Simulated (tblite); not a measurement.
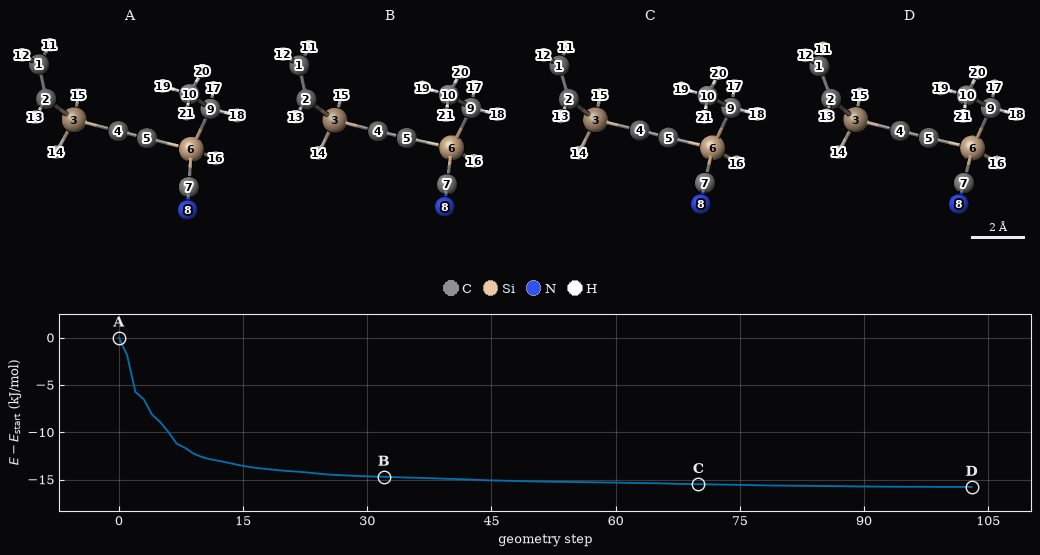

Frames of a relaxation of C7H11NSi2, marked on the history of the run. Style: ball-and-stick. Shown from a free direction.

Computed with GFN2-xTB geometry optimisation, gas phase (tblite). 

> Describe the path.

After 103 geometry steps the energy has fallen by 15.8 kJ/mol. The largest move after the best rigid fit is that of H13, 0.53 Å. Largest moves by element: H 0.53 Å, N 0.41 Å, C 0.25 Å, Si 0.13 Å. Among the contacts that change: C5–Si6 1.889 → 1.848 Å, C2–Si3 1.851 → 1.884 Å, Si6–H16 1.495 → 1.467 Å, Si3–C4 1.880 → 1.856 Å. Bond angles that change, for instance: C5–Si6–C7 112.4° → 105.1°, C9–Si6–H16 106.3° → 113.2°, C5–Si6–H16 107.4° → 112.5°. From step 0 to 32: N8 moves most (0.17 Å), energy −14.7 kJ/mol. From step 32 to 70: H13 moves most (0.23 Å), energy −0.78 kJ/mol. From step 70 to 103: H13 moves most (0.24 Å), energy −0.29 kJ/mol.

Time and hardware: the GFN2-xTB geometry optimisation behind this (21 atoms in its input) took 0.95 s of wall time on one thread of Arm Neoverse V2, with a peak memory of 0.18 GiB. The host was shared with other jobs.
